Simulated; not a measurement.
**C$_{4}$H$_{10}$OSi (SMILES C=CO[SiH](C)C): density, localisation and related maps**

The calculation's input:

```
crystal:
  periodic: [false, false, false]
  atoms:
    - { symbol: C, position_ang: [-1.1977, -2.3726, -0.5382] }
    - { symbol: C, position_ang: [-0.6369, -1.5231, -1.4258] }
    - { symbol: O, position_ang: [0.1878, -0.4699, -1.2217] }
    - { symbol: Si, position_ang: [0.5818, 0.2777, 0.2538] }
    - { symbol: C, position_ang: [1.9765, 1.4051, 0.1442] }
    - { symbol: C, position_ang: [-0.98, 1.2163, 0.877] }
    - { symbol: H, position_ang: [-1.8604, -3.1243, -0.9064] }
    - { symbol: H, position_ang: [-1.0922, -2.2248, 0.5171] }
    - { symbol: H, position_ang: [-0.7506, -1.6382, -2.4538] }
    - { symbol: H, position_ang: [0.8379, -0.7798, 1.283] }
    - { symbol: H, position_ang: [2.8607, 0.8709, -0.1336] }
    - { symbol: H, position_ang: [2.199, 1.8737, 1.1531] }
    - { symbol: H, position_ang: [1.7457, 2.2447, -0.5718] }
    - { symbol: H, position_ang: [-1.8634, 0.5455, 1.0239] }
    - { symbol: H, position_ang: [-1.2677, 1.9737, 0.1801] }
    - { symbol: H, position_ang: [-0.7635, 1.7025, 1.8634] }
basis:
  gaussian: { orbitals: def2-SVP }
hamiltonian:
  xc: revpbe
relax:
  f_tol: 0.015
  max_steps: 40
output:
  orbitals: {}
```

Run with:

```sh
dft run input.yaml --threads 2 --pin off --max-ram 3072MiB --backend cpu --events-out ev --progress --plain --runs-dir out
```

The fields are those of the relaxed geometry.

All numbers below come from RKS revPBE/def2-SVP.

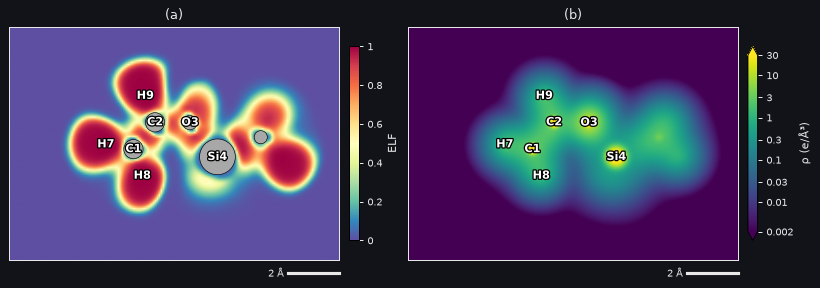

Figure 1. (a) electron localisation function; (b) electron density on the plane of atoms C2, O3 and Si4. Grey discs cover the atomic cores in the ELF map.

**Read the bonding off the picture.**

- The section cuts through C, O, Si and H sites.
- C–C (1.35 Å): ρ at the midpoint is about 2.2 e/Å³; the ELF peaks at about 0.90 between the atoms, as expected for a covalent bond.
- C–O (1.36 Å): the density is about 2.2 e/Å³ at the midpoint, with its minimum of 1.9 e/Å³ about 0.5 Å from C; the ELF peaks at about 0.90 between the atoms, as expected for a polar covalent bond.
- Si–O (1.72 Å): the density is about 0.93 e/Å³ at the midpoint; the ELF peaks at about 0.90 between the atoms (a shared but strongly polarised pair).
- C–H (1.10 Å): the density is about 1.9 e/Å³ at the midpoint; the ELF climbs to about 1 towards the hydrogen, as it does in any bond to H: a covalent bond by its length.
- The ELF also peaks beside O3, away from the bonds: lone-pair regions.

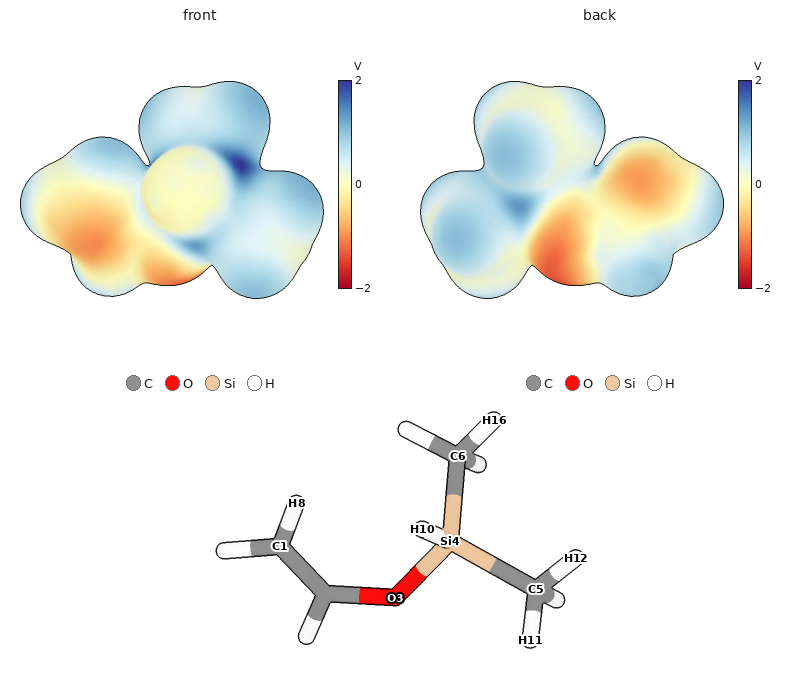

Figure 2. The molecular electrostatic potential painted on the density surface at 0.004 e/bohr³, seen from the front and from behind; the colour scale runs from red (negative) to blue (positive). The bare structure is drawn below in the same view.

**Describe the electrostatic potential map.**

The most negative region (about −1.3 V) lies over O3, the most positive (about +1.8 V) over Si4. O3 is a likely acceptor of a hydrogen bond.

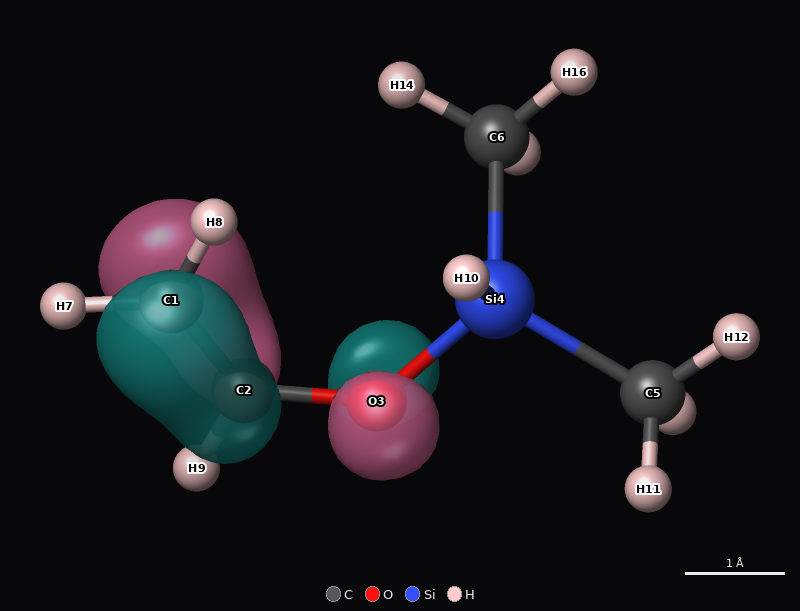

Figure 3. The HOMO at ±0.2 Å⁻³ᐟ² (teal and pink are the two phases), seen across its widest extent.

**Describe this orbital and give its energy.**

Its weight (Hirshfeld) is mainly on C1 (about 40 %), O3 (about 25 %) and C2 (about 25 %). Its energy is −5.29 eV.

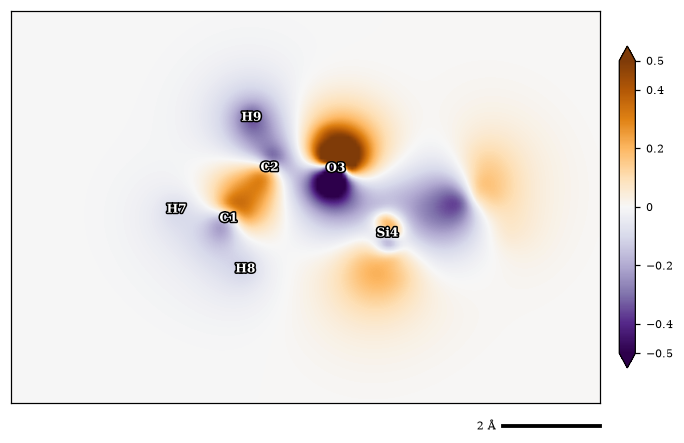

Figure 4. The HOMO−1 on the plane of atoms H7, C1 and H8 (values in Å⁻³ᐟ²; the overall sign is arbitrary).

**Where does this orbital lie, and at what energy?**

It lies mainly on O3 (about 40 %), Si4 (about 15 %), C5 (about 10 %), H10 (about 10 %) and C2 (about 10 %). Its energy is −7.05 eV.

Cost: the revPBE/def2-SVP relaxation behind this (16 atoms in its input) took 28 s of wall time on 2 threads of Arm Neoverse V1, with a peak memory of 0.18 GiB. The host was shared with other jobs. The program was a development build.
